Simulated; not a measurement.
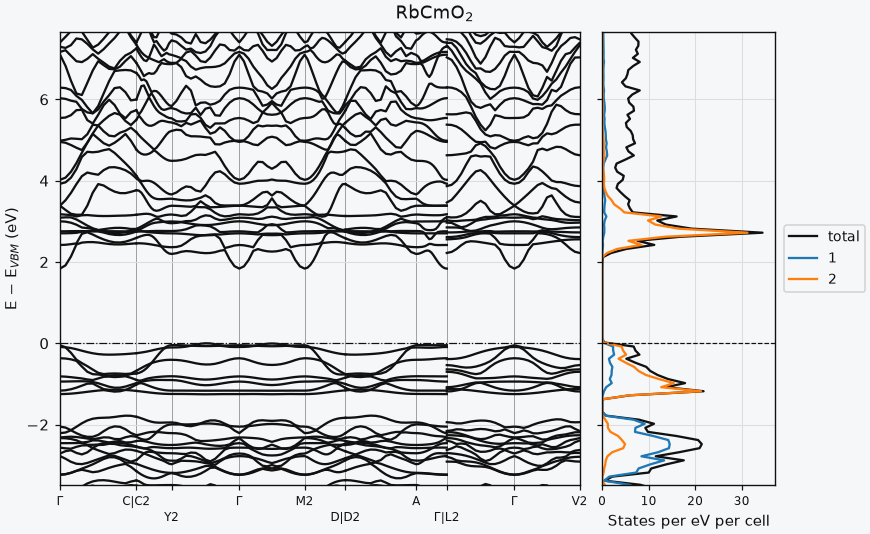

Band structure and density of states. Energies are counted from the top of the valence band. The partial curves are projected on Löwdin-orthogonalised atomic shells.

The material is RbCmO₂, space group C2/m (No. 12), 8 atoms in the cell, NaFeO2 type.

DFT PBE, scalar-relativistic, plane waves, PAW, spin-polarised, 8×8×4 k mesh.

Assign each number in the legend. The candidates: Cm 5f, O 2p.

1 is O 2p; 2 is Cm 5f.

Is there a gap? Give its size, its kind and where the band edges lie.

A semiconductor. The gap along this path is 1.84 eV, from the valence-band top between Y2 and Γ to the conduction-band bottom at Γ; the smallest direct gap, at Γ, is only slightly larger at 1.89 eV.

The run may have settled in a state above the lowest, so this need not be the ground state. The structure was built from a prototype or by substitution, so it need not be a known phase. Spin-orbit coupling is left out, which matters for Cm.

Timing: the run behind this (8 atoms in its input, 3 SCF iterations) needed 5.3 min of wall time on 2 threads (processor not recorded). Launch command: `dft run input.yaml --threads 2 --pin off --max-ram 3072MiB --backend cpu --events-out ev --progress --plain --runs-dir out`. The program was a development build.
